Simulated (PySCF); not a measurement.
# C2H4FGeN: core binding energies at several levels of theory, part 2 of 3

PySCF 2.14.0. Atoms count from 0. The steps go on from the part before.

**6. Core holes by ΔSCF: PBE, X2C**

Job settings and geometry (Å):

```
{"job": {"kind": "xps", "xc": "PBE"}, "charge": 0, "multiplicity": 1}
C      2.284804     0.610616    -0.845051
C      1.258600     0.380024    -0.236047
Ge    -0.331986     0.052028     0.733667
N     -1.647824    -0.279435    -0.454163
F     -0.002093    -1.340255     1.739623
H      3.192449     0.810165    -1.387534
H     -0.720115     1.171768     1.695884
H     -2.562122    -0.502154    -0.072794
H     -1.413187    -0.919574    -1.206867
```

Method: delta-SCF UKS PBE, pcX-2 on the ionised atom, pcseg-1 elsewhere, spin-free X2C.

Standard output:

```text
ground state, core basis on atom 0 (C), 134 functions
  cycle   1  E = -2326.59900494  |g| = 7.81e-01
  cycle   2  E = -2326.24428356  |g| = 1.57e+00
  cycle   3  E = -2326.71750582  |g| = 2.26e-01
  cycle   4  E = -2326.72714096  |g| = 8.27e-02
  cycle   5  E = -2326.72813578  |g| = 4.44e-02
  cycle   6  E = -2326.72855945  |g| = 1.72e-02
  cycle   7  E = -2326.72863044  |g| = 6.44e-03
  cycle   8  E = -2326.72864142  |g| = 6.56e-04
  cycle   9  E = -2326.72864078  |g| = 1.31e-04
  E(ground) = -2326.73283179 Eh
hole in C 1s of atom 0
  cycle   1  E = -2315.50147783  |g| = 1.52e+00
  cycle   2  E = -2310.24687609  |g| = 2.96e+00
  cycle   3  E = -2315.23248942  |g| = 1.28e+00
  cycle   4  E = -2315.72674126  |g| = 8.35e-01
  cycle   5  E = -2315.97159236  |g| = 4.58e-01
  cycle   6  E = -2316.05571151  |g| = 1.40e-01
  cycle   7  E = -2316.06793272  |g| = 3.66e-02
  cycle   8  E = -2316.06851304  |g| = 2.11e-02
  cycle   9  E = -2316.06869839  |g| = 1.42e-02
  cycle  10  E = -2316.06877847  |g| = 2.02e-03
  cycle  11  E = -2316.06878277  |g| = 8.16e-04
  cycle  12  E = -2316.06878564  |g| = 3.80e-04
  E(ion) = -2316.07291877 Eh   <S^2> = 0.7834   hole on atom = 1.000   binding energy = 290.071 eV
ground state, core basis on atom 1 (C), 134 functions
  cycle   1  E = -2326.72997739  |g| = 7.74e-02
  cycle   2  E = -2326.72773636  |g| = 9.78e-02
  cycle   3  E = -2326.72831131  |g| = 8.52e-02
  cycle   4  E = -2326.73018143  |g| = 8.27e-03
  cycle   5  E = -2326.73020118  |g| = 1.31e-03
  cycle   6  E = -2326.73020181  |g| = 3.98e-04
  E(ground) = -2326.73451747 Eh
hole in C 1s of atom 1
  cycle   1  E = -2315.51043022  |g| = 1.53e+00
  cycle   2  E = -2312.24462784  |g| = 2.62e+00
  cycle   3  E = -2315.55640922  |g| = 9.98e-01
  cycle   4  E = -2315.89182415  |g| = 6.51e-01
  cycle   5  E = -2316.00969551  |g| = 3.75e-01
  cycle   6  E = -2316.06760118  |g| = 1.28e-01
  cycle   7  E = -2316.07717666  |g| = 2.58e-02
  cycle   8  E = -2316.07736836  |g| = 2.01e-02
  cycle   9  E = -2316.07752973  |g| = 4.55e-03
  cycle  10  E = -2316.07754782  |g| = 1.59e-03
  cycle  11  E = -2316.07755134  |g| = 7.19e-04
  cycle  12  E = -2316.07755182  |g| = 2.16e-04
  E(ion) = -2316.08174839 Eh   <S^2> = 0.7844   hole on atom = 1.000   binding energy = 289.877 eV
ground state, core basis on atom 3 (N), 134 functions
  cycle   1  E = -2326.74026626  |g| = 9.27e-02
  cycle   2  E = -2326.73924615  |g| = 7.01e-02
  cycle   3  E = -2326.73747931  |g| = 1.07e-01
  cycle   4  E = -2326.74031668  |g| = 2.38e-02
  cycle   5  E = -2326.74045915  |g| = 3.67e-03
  cycle   6  E = -2326.74046500  |g| = 9.64e-04
  cycle   7  E = -2326.74046304  |g| = 3.28e-04
  E(ground) = -2326.74442839 Eh
hole in N 1s of atom 3
  cycle   1  E = -2311.18635120  |g| = 1.88e+00
  cycle   2  E = -2308.58507953  |g| = 2.78e+00
  cycle   3  E = -2311.61043503  |g| = 6.66e-01
  cycle   4  E = -2311.68919503  |g| = 5.81e-01
  cycle   5  E = -2311.79712081  |g| = 4.08e-01
  cycle   6  E = -2311.88153395  |g| = 1.05e-01
  cycle   7  E = -2311.88616110  |g| = 4.14e-02
  cycle   8  E = -2311.88669710  |g| = 1.71e-02
  cycle   9  E = -2311.88682462  |g| = 1.73e-03
  cycle  10  E = -2311.88683249  |g| = 5.62e-04
  cycle  11  E = -2311.88683186  |g| = 1.92e-04
  E(ion) = -2311.89102205 Eh   <S^2> = 0.7589   hole on atom = 1.000   binding energy = 404.182 eV
ground state, core basis on atom 4 (F), 134 functions
  cycle   1  E = -2326.77556634  |g| = 1.41e-01
  cycle   2  E = -2326.77397811  |g| = 1.08e-01
  cycle   3  E = -2326.77358513  |g| = 1.17e-01
  cycle   4  E = -2326.77588531  |g| = 1.75e-02
  cycle   5  E = -2326.77595423  |g| = 6.48e-03
  cycle   6  E = -2326.77596387  |g| = 7.27e-04
  cycle   7  E = -2326.77596456  |g| = 2.25e-04
  E(ground) = -2326.77999769 Eh
hole in F 1s of atom 4
  cycle   1  E = -2300.50025676  |g| = 2.62e+00
  cycle   2  E = -2299.97706898  |g| = 2.47e+00
  cycle   3  E = -2301.11126843  |g| = 8.12e-01
  cycle   4  E = -2301.06081326  |g| = 8.37e-01
  cycle   5  E = -2301.40304563  |g| = 2.21e-01
  cycle   6  E = -2301.41909549  |g| = 1.34e-01
  cycle   7  E = -2301.42763825  |g| = 3.95e-02
  cycle   8  E = -2301.42862105  |g| = 5.61e-03
  cycle   9  E = -2301.42864117  |g| = 9.22e-04
  cycle  10  E = -2301.42864290  |g| = 1.49e-04
  E(ion) = -2301.43250417 Eh   <S^2> = 0.7545   hole on atom = 1.000   binding energy = 689.740 eV
```

It took 14 s on 1 thread of Arm Neoverse V1, shared host; peak memory 0.52 GiB.

Binding energies by hole, beside the orbital energy of the ground state; the difference holds orbital relaxation and, for a density functional, its self-interaction error:

| hole | stands for | environment | ΔSCF (eV) | −ε (eV) | ⟨S²⟩ |
| --- | --- | --- | --- | --- | --- |
| C1s on C0 | C0 | terminal alkyne carbon | 290.07 | 269.6 | 0.783 |
| C1s on C1 | C1 | alkyne carbon | 289.88 | 269.4 | 0.784 |
| N1s on N3 | N3 | nitrogen bonded to Ge, 2 H | 404.18 | 380.8 | 0.759 |
| F1s on F4 | F4 | fluorine bonded to Ge | 689.74 | 659.4 | 0.754 |

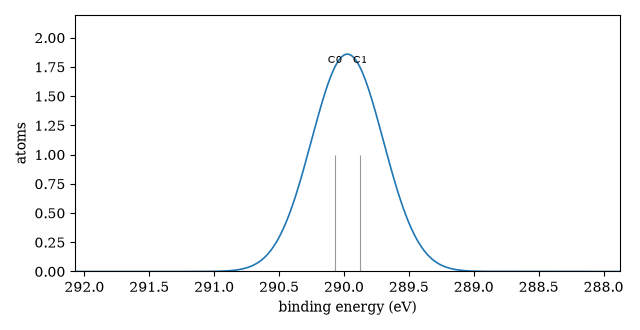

The C1s photoelectron lines, weighted by the number of atoms. Lines are broadened to a width of 0.60 eV (Gaussian).

**7. Core-electron binding energies: HF, X2C**

Settings changed since step 6:

```diff
@@ -1,2 +1,2 @@
-{"job": {"kind": "xps", "xc": "PBE"}, "charge": 0, "multiplicity": 1}
+{"job": {"kind": "xps", "xc": "HF"}, "charge": 0, "multiplicity": 1}
 C      2.284804     0.610616    -0.845051
```

With the program's defaults for keys left out, this is: delta-SCF UKS HF, pcX-2 on the ionised atom, pcseg-1 elsewhere, spin-free X2C.

Standard output:

```text
ground state, core basis on atom 0 (C), 134 functions
  cycle   1  E = -2324.27589243  |g| = 5.59e-01
  cycle   2  E = -2324.33955261  |g| = 3.28e-01
  cycle   3  E = -2324.35724422  |g| = 6.06e-02
  cycle   4  E = -2324.35845108  |g| = 1.23e-02
  cycle   5  E = -2324.35850643  |g| = 4.82e-03
  cycle   6  E = -2324.35851397  |g| = 1.63e-03
  cycle   7  E = -2324.35851555  |g| = 6.77e-04
  cycle   8  E = -2324.35851584  |g| = 2.71e-04
  E(ground) = -2324.35851584 Eh
hole in C 1s of atom 0
  cycle   1  E = -2313.09438714  |g| = 1.48e+00
  cycle   2  E = -2313.33121128  |g| = 9.68e-01
  cycle   3  E = -2313.63954855  |g| = 2.18e-01
  cycle   4  E = -2313.66030222  |g| = 5.56e-02
  cycle   5  E = -2313.66281346  |g| = 2.87e-02
  cycle   6  E = -2313.66499766  |g| = 2.68e-02
  cycle   7  E = -2313.66769025  |g| = 2.50e-02
  cycle   8  E = -2313.67464992  |g| = 1.89e-02
  cycle   9  E = -2313.67677625  |g| = 5.63e-03
  cycle  10  E = -2313.67677439  |g| = 4.33e-03
  cycle  11  E = -2313.67684331  |g| = 1.16e-03
  cycle  12  E = -2313.67684283  |g| = 1.01e-03
  cycle  13  E = -2313.67684685  |g| = 3.41e-04
  E(ion) = -2313.67684685 Eh   <S^2> = 1.2676   hole on atom = 1.000   binding energy = 290.663 eV
ground state, core basis on atom 1 (C), 134 functions
  cycle   1  E = -2324.36220699  |g| = 2.91e-02
  cycle   2  E = -2324.36230203  |g| = 9.56e-03
  cycle   3  E = -2324.36231729  |g| = 6.01e-03
  cycle   4  E = -2324.36232589  |g| = 3.14e-04
  E(ground) = -2324.36232589 Eh
hole in C 1s of atom 1
  cycle   1  E = -2313.11674459  |g| = 1.49e+00
  cycle   2  E = -2313.32776185  |g| = 9.95e-01
  cycle   3  E = -2313.66001272  |g| = 2.24e-01
  cycle   4  E = -2313.68149282  |g| = 4.99e-02
  cycle   5  E = -2313.68366880  |g| = 2.71e-02
  cycle   6  E = -2313.68586650  |g| = 2.52e-02
  cycle   7  E = -2313.68851863  |g| = 2.34e-02
  cycle   8  E = -2313.69431895  |g| = 1.78e-02
  cycle   9  E = -2313.69621928  |g| = 9.75e-03
  cycle  10  E = -2313.69602810  |g| = 9.41e-03
  cycle  11  E = -2313.69645357  |g| = 1.15e-03
  cycle  12  E = -2313.69645899  |g| = 3.39e-04
  E(ion) = -2313.69645899 Eh   <S^2> = 1.2328   hole on atom = 1.000   binding energy = 290.233 eV
ground state, core basis on atom 3 (N), 134 functions
  cycle   1  E = -2324.37153594  |g| = 3.69e-02
  cycle   2  E = -2324.37171110  |g| = 1.00e-02
  cycle   3  E = -2324.37172922  |g| = 5.85e-03
  cycle   4  E = -2324.37173773  |g| = 9.63e-04
  cycle   5  E = -2324.37173805  |g| = 3.12e-04
  E(ground) = -2324.37173805 Eh
hole in N 1s of atom 3
  cycle   1  E = -2308.80082325  |g| = 1.84e+00
  cycle   2  E = -2309.22027102  |g| = 1.02e+00
  cycle   3  E = -2309.49119701  |g| = 1.07e-01
  cycle   4  E = -2309.49515771  |g| = 2.60e-02
  cycle   5  E = -2309.49562418  |g| = 1.64e-02
  cycle   6  E = -2309.49593015  |g| = 7.18e-03
  cycle   7  E = -2309.49601602  |g| = 2.79e-03
  cycle   8  E = -2309.49602449  |g| = 1.22e-03
  cycle   9  E = -2309.49602640  |g| = 3.94e-04
  E(ion) = -2309.49602640 Eh   <S^2> = 0.7770   hole on atom = 1.000   binding energy = 404.789 eV
ground state, core basis on atom 4 (F), 134 functions
  cycle   1  E = -2324.40849002  |g| = 4.51e-02
  cycle   2  E = -2324.40864317  |g| = 1.53e-02
  cycle   3  E = -2324.40868000  |g| = 6.01e-03
  cycle   4  E = -2324.40868655  |g| = 5.92e-04
  cycle   5  E = -2324.40868665  |g| = 2.75e-04
  E(ground) = -2324.40868665 Eh
hole in F 1s of atom 4
  cycle   1  E = -2298.13778922  |g| = 2.56e+00
  cycle   2  E = -2298.81422908  |g| = 1.19e+00
  cycle   3  E = -2299.04364582  |g| = 7.96e-02
  cycle   4  E = -2299.04535691  |g| = 2.49e-02
  cycle   5  E = -2299.04563424  |g| = 1.26e-02
  cycle   6  E = -2299.04574302  |g| = 4.09e-03
  cycle   7  E = -2299.04575693  |g| = 1.77e-03
  cycle   8  E = -2299.04575972  |g| = 7.14e-04
  cycle   9  E = -2299.04576111  |g| = 4.37e-04
  E(ion) = -2299.04576111 Eh   <S^2> = 0.7615   hole on atom = 1.000   binding energy = 690.160 eV
```

Wall time 21 s (1 thread of Arm Neoverse V1, shared host); peak memory 0.52 GiB.

Binding energies by hole, beside the orbital energy of the ground state; the difference holds orbital relaxation and, for a density functional, its self-interaction error:

```
     hole  stands for                 environment          ΔSCF (eV)  −ε (eV)   ⟨S²⟩
C1s on C0          C0      terminal alkyne carbon  290.66 (doubtful)    306.5  1.268
C1s on C1          C1               alkyne carbon  290.23 (doubtful)    306.0  1.233
N1s on N3          N3  nitrogen bonded to Ge, 2 H             404.79    423.7  0.777
F1s on F4          F4       fluorine bonded to Ge             690.16    714.9  0.761
```

Doubtful: the ion did not converge, its hole moved, or its ⟨S²⟩ is well above 0.75.

**8. Core holes by ΔSCF: SCAN, X2C**

Settings changed since step 7:

```diff
@@ -1,2 +1,2 @@
-{"job": {"kind": "xps", "xc": "HF"}, "charge": 0, "multiplicity": 1}
+{"job": {"kind": "xps", "basis": "pcX-1"}, "charge": 0, "multiplicity": 1}
 C      2.284804     0.610616    -0.845051
```

Method: delta-SCF UKS SCAN, pcX-1 on the ionised atom, pcseg-1 elsewhere, spin-free X2C.

Standard output:

```text
ground state, core basis on atom 0 (C), 113 functions
  cycle   1  E = -2327.03830926  |g| = 7.50e-01
  cycle   2  E = -2326.81805051  |g| = 1.32e+00
  cycle   3  E = -2327.14576129  |g| = 1.97e-01
  cycle   4  E = -2327.15336507  |g| = 5.51e-02
  cycle   5  E = -2327.15380377  |g| = 3.29e-02
  cycle   6  E = -2327.15404334  |g| = 1.31e-02
  cycle   7  E = -2327.15408471  |g| = 4.80e-03
  cycle   8  E = -2327.15408921  |g| = 6.80e-04
  cycle   9  E = -2327.15408793  |g| = 8.96e-05
  E(ground) = -2327.28700920 Eh
hole in C 1s of atom 0
  cycle   1  E = -2315.89084157  |g| = 1.50e+00
  cycle   2  E = -2311.95879666  |g| = 2.66e+00
  cycle   3  E = -2315.87668660  |g| = 1.06e+00
  cycle   4  E = -2316.22214661  |g| = 6.99e-01
  cycle   5  E = -2316.39189017  |g| = 3.79e-01
  cycle   6  E = -2316.45461768  |g| = 9.68e-02
  cycle   7  E = -2316.45962848  |g| = 4.24e-02
  cycle   8  E = -2316.46065797  |g| = 2.29e-02
  cycle   9  E = -2316.46108032  |g| = 1.12e-02
  cycle  10  E = -2316.46129673  |g| = 6.35e-03
  cycle  11  E = -2316.46144338  |g| = 2.89e-03
  cycle  12  E = -2316.46146055  |g| = 1.30e-03
  cycle  13  E = -2316.46146315  |g| = 4.71e-04
  E(ion) = -2316.59352276 Eh   <S^2> = 0.8564   hole on atom = 1.000   binding energy = 290.985 eV
ground state, core basis on atom 1 (C), 113 functions
  cycle   1  E = -2327.15185515  |g| = 6.71e-02
  cycle   2  E = -2327.14328820  |g| = 1.90e-01
  cycle   3  E = -2327.15290602  |g| = 8.32e-03
  cycle   4  E = -2327.15292144  |g| = 3.59e-03
  cycle   5  E = -2327.15292634  |g| = 1.21e-03
  cycle   6  E = -2327.15292673  |g| = 3.74e-04
  E(ground) = -2327.28590220 Eh
hole in C 1s of atom 1
  cycle   1  E = -2315.89781983  |g| = 1.51e+00
  cycle   2  E = -2313.35747107  |g| = 2.27e+00
  cycle   3  E = -2316.01929774  |g| = 9.27e-01
  cycle   4  E = -2316.36744757  |g| = 4.71e-01
  cycle   5  E = -2316.42242586  |g| = 3.00e-01
  cycle   6  E = -2316.46356877  |g| = 9.35e-02
  cycle   7  E = -2316.46856223  |g| = 2.01e-02
  cycle   8  E = -2316.46905081  |g| = 1.29e-02
  cycle   9  E = -2316.46931153  |g| = 1.10e-02
  cycle  10  E = -2316.46954257  |g| = 5.12e-03
  cycle  11  E = -2316.46958733  |g| = 2.31e-03
  cycle  12  E = -2316.46959318  |g| = 8.01e-04
  cycle  13  E = -2316.46959485  |g| = 2.06e-04
  E(ion) = -2316.60143360 Eh   <S^2> = 0.8597   hole on atom = 1.000   binding energy = 290.739 eV
ground state, core basis on atom 3 (N), 113 functions
  cycle   1  E = -2327.15165276  |g| = 5.08e-02
  cycle   2  E = -2327.14842155  |g| = 1.21e-01
  cycle   3  E = -2327.15209444  |g| = 2.04e-02
  cycle   4  E = -2327.15219532  |g| = 8.25e-03
  cycle   5  E = -2327.15221306  |g| = 2.42e-03
  cycle   6  E = -2327.15221367  |g| = 5.26e-04
  cycle   7  E = -2327.15221036  |g| = 1.59e-04
  E(ground) = -2327.28254770 Eh
hole in N 1s of atom 3
  cycle   1  E = -2311.56725577  |g| = 1.85e+00
  cycle   2  E = -2310.79176335  |g| = 2.09e+00
  cycle   3  E = -2312.13409463  |g| = 5.40e-01
  cycle   4  E = -2312.10001502  |g| = 5.50e-01
  cycle   5  E = -2312.25357857  |g| = 1.36e-01
  cycle   6  E = -2312.26240759  |g| = 5.90e-02
  cycle   7  E = -2312.26372413  |g| = 2.17e-02
  cycle   8  E = -2312.26392643  |g| = 4.11e-03
  cycle   9  E = -2312.26393860  |g| = 1.04e-03
  cycle  10  E = -2312.26393890  |g| = 3.45e-04
  E(ion) = -2312.39470675 Eh   <S^2> = 0.7648   hole on atom = 1.000   binding energy = 405.119 eV
ground state, core basis on atom 4 (F), 113 functions
  cycle   1  E = -2327.14944482  |g| = 5.04e-02
  cycle   2  E = -2327.14895221  |g| = 6.08e-02
  cycle   3  E = -2327.14964308  |g| = 1.43e-02
  cycle   4  E = -2327.14968524  |g| = 2.94e-03
  cycle   5  E = -2327.14968913  |g| = 1.60e-03
  cycle   6  E = -2327.14968856  |g| = 3.70e-04
  E(ground) = -2327.28478872 Eh
hole in F 1s of atom 4
  cycle   1  E = -2300.85043074  |g| = 2.58e+00
  cycle   2  E = -2300.61688190  |g| = 2.18e+00
  cycle   3  E = -2301.53775463  |g| = 6.50e-01
  cycle   4  E = -2301.51776681  |g| = 6.45e-01
  cycle   5  E = -2301.73424467  |g| = 1.45e-01
  cycle   6  E = -2301.74215682  |g| = 8.05e-02
  cycle   7  E = -2301.74544134  |g| = 2.12e-02
  cycle   8  E = -2301.74572236  |g| = 3.53e-03
  cycle   9  E = -2301.74573001  |g| = 9.57e-04
  cycle  10  E = -2301.74573128  |g| = 2.34e-04
  E(ion) = -2301.88807208 Eh   <S^2> = 0.7569   hole on atom = 1.000   binding energy = 691.080 eV
```

Run time: 19 s. Hardware: 1 thread of Arm Neoverse V1, shared host; peak memory 0.52 GiB.

Binding energies by hole, beside the orbital energy of the ground state; the difference holds orbital relaxation and, for a density functional, its self-interaction error:

```csv
hole,stands for,environment,ΔSCF (eV),−ε (eV),⟨S²⟩
C1s on C0,C0,terminal alkyne carbon,290.98 (doubtful),274.1,0.856
C1s on C1,C1,alkyne carbon,290.74 (doubtful),273.9,0.860
N1s on N3,N3,"nitrogen bonded to Ge, 2 H",405.12,385.9,0.765
F1s on F4,F4,fluorine bonded to Ge,691.08,665.1,0.757
```

Doubtful: the ion did not converge, its hole moved, or its ⟨S²⟩ is well above 0.75.

**9. X-ray photoelectron lines: SCAN, X2C**

Settings changed since step 8:

```diff
@@ -1,2 +1,2 @@
-{"job": {"kind": "xps", "basis": "pcX-1"}, "charge": 0, "multiplicity": 1}
+{"job": {"kind": "xps", "basis": "def2-TZVP"}, "charge": 0, "multiplicity": 1}
 C      2.284804     0.610616    -0.845051
```

Method: delta-SCF UKS SCAN, def2-TZVP on the ionised atom, pcseg-1 elsewhere, spin-free X2C.

Standard output:

```text
ground state, core basis on atom 0 (C), 120 functions
  cycle   1  E = -2327.05382585  |g| = 7.58e-01
  cycle   2  E = -2326.82907523  |g| = 1.33e+00
  cycle   3  E = -2327.16528674  |g| = 1.95e-01
  cycle   4  E = -2327.17270245  |g| = 5.58e-02
  cycle   5  E = -2327.17314525  |g| = 3.40e-02
  cycle   6  E = -2327.17340502  |g| = 1.34e-02
  cycle   7  E = -2327.17344731  |g| = 4.75e-03
  cycle   8  E = -2327.17345425  |g| = 6.97e-04
  cycle   9  E = -2327.17345375  |g| = 1.06e-04
  E(ground) = -2327.30694495 Eh
hole in C 1s of atom 0
  cycle   1  E = -2315.90956965  |g| = 1.46e+00
  cycle   2  E = -2311.87145303  |g| = 2.54e+00
  cycle   3  E = -2315.85530412  |g| = 1.08e+00
  cycle   4  E = -2316.22276479  |g| = 6.91e-01
  cycle   5  E = -2316.39570954  |g| = 3.78e-01
  cycle   6  E = -2316.46016085  |g| = 9.95e-02
  cycle   7  E = -2316.46552382  |g| = 4.07e-02
  cycle   8  E = -2316.46649518  |g| = 2.30e-02
  cycle   9  E = -2316.46687693  |g| = 1.12e-02
  cycle  10  E = -2316.46709971  |g| = 6.82e-03
  cycle  11  E = -2316.46728612  |g| = 3.26e-03
  cycle  12  E = -2316.46732039  |g| = 1.42e-03
  cycle  13  E = -2316.46732252  |g| = 6.94e-04
  cycle  14  E = -2316.46732342  |g| = 1.76e-04
  E(ion) = -2316.59958730 Eh   <S^2> = 0.8546   hole on atom = 1.000   binding energy = 291.362 eV
ground state, core basis on atom 1 (C), 120 functions
  cycle   1  E = -2327.17588526  |g| = 3.80e-02
  cycle   2  E = -2327.17323686  |g| = 1.06e-01
  cycle   3  E = -2327.17623858  |g| = 7.54e-03
  cycle   4  E = -2327.17624968  |g| = 2.67e-03
  cycle   5  E = -2327.17625039  |g| = 1.12e-03
  cycle   6  E = -2327.17625020  |g| = 2.22e-04
  E(ground) = -2327.30979351 Eh
hole in C 1s of atom 1
  cycle   1  E = -2315.92053620  |g| = 1.47e+00
  cycle   2  E = -2313.42339410  |g| = 2.11e+00
  cycle   3  E = -2315.98029985  |g| = 9.72e-01
  cycle   4  E = -2316.37144868  |g| = 4.66e-01
  cycle   5  E = -2316.42513849  |g| = 3.07e-01
  cycle   6  E = -2316.47138766  |g| = 9.95e-02
  cycle   7  E = -2316.47671823  |g| = 2.13e-02
  cycle   8  E = -2316.47722450  |g| = 1.25e-02
  cycle   9  E = -2316.47747415  |g| = 1.05e-02
  cycle  10  E = -2316.47775422  |g| = 6.21e-03
  cycle  11  E = -2316.47781247  |g| = 2.62e-03
  cycle  12  E = -2316.47782350  |g| = 1.18e-03
  cycle  13  E = -2316.47782625  |g| = 2.85e-04
  E(ion) = -2316.61003701 Eh   <S^2> = 0.8574   hole on atom = 1.000   binding energy = 291.155 eV
ground state, core basis on atom 3 (N), 120 functions
  cycle   1  E = -2327.18505160  |g| = 2.68e-02
  cycle   2  E = -2327.18450325  |g| = 5.17e-02
  cycle   3  E = -2327.18515587  |g| = 1.59e-02
  cycle   4  E = -2327.18521775  |g| = 4.58e-03
  cycle   5  E = -2327.18522173  |g| = 1.67e-03
  cycle   6  E = -2327.18522336  |g| = 4.60e-04
  E(ground) = -2327.31615026 Eh
hole in N 1s of atom 3
  cycle   1  E = -2311.59491748  |g| = 1.80e+00
  cycle   2  E = -2310.85965911  |g| = 1.90e+00
  cycle   3  E = -2312.11608297  |g| = 5.93e-01
  cycle   4  E = -2312.12111028  |g| = 5.40e-01
  cycle   5  E = -2312.26574980  |g| = 1.44e-01
  cycle   6  E = -2312.27581461  |g| = 5.96e-02
  cycle   7  E = -2312.27714923  |g| = 2.05e-02
  cycle   8  E = -2312.27733104  |g| = 4.00e-03
  cycle   9  E = -2312.27734217  |g| = 1.14e-03
  cycle  10  E = -2312.27734384  |g| = 3.68e-04
  E(ion) = -2312.40825200 Eh   <S^2> = 0.7640   hole on atom = 1.000   binding energy = 405.665 eV
ground state, core basis on atom 4 (F), 120 functions
  cycle   1  E = -2327.20829180  |g| = 6.91e-02
  cycle   2  E = -2327.20675781  |g| = 1.18e-01
  cycle   3  E = -2327.20874340  |g| = 1.91e-02
  cycle   4  E = -2327.20878755  |g| = 9.02e-03
  cycle   5  E = -2327.20880705  |g| = 3.02e-03
  cycle   6  E = -2327.20881018  |g| = 8.46e-04
  cycle   7  E = -2327.20880954  |g| = 1.42e-04
  E(ground) = -2327.34365480 Eh
hole in F 1s of atom 4
  cycle   1  E = -2300.89860986  |g| = 2.46e+00
  cycle   2  E = -2300.70346287  |g| = 1.93e+00
  cycle   3  E = -2301.54629273  |g| = 6.92e-01
  cycle   4  E = -2301.58520191  |g| = 6.03e-01
  cycle   5  E = -2301.76815413  |g| = 1.65e-01
  cycle   6  E = -2301.77929524  |g| = 8.07e-02
  cycle   7  E = -2301.78257872  |g| = 2.03e-02
  cycle   8  E = -2301.78283626  |g| = 3.64e-03
  cycle   9  E = -2301.78283859  |g| = 9.92e-04
  cycle  10  E = -2301.78283900  |g| = 2.47e-04
  E(ion) = -2301.92533650 Eh   <S^2> = 0.7567   hole on atom = 1.000   binding energy = 691.668 eV
```

It took 21 s on 1 thread of Arm Neoverse V1, shared host; peak memory 0.52 GiB.

The holes in one table. −ε is the ground-state orbital energy:

```
     hole  stands for                 environment          ΔSCF (eV)  −ε (eV)   ⟨S²⟩
C1s on C0          C0      terminal alkyne carbon  291.36 (doubtful)    274.1  0.855
C1s on C1          C1               alkyne carbon  291.16 (doubtful)    273.9  0.857
N1s on N3          N3  nitrogen bonded to Ge, 2 H             405.66    386.1  0.764
F1s on F4          F4       fluorine bonded to Ge             691.67    665.6  0.757
```

Doubtful: the ion did not converge, its hole moved, or its ⟨S²⟩ is well above 0.75.

(Part 2 of 3 ends here.)
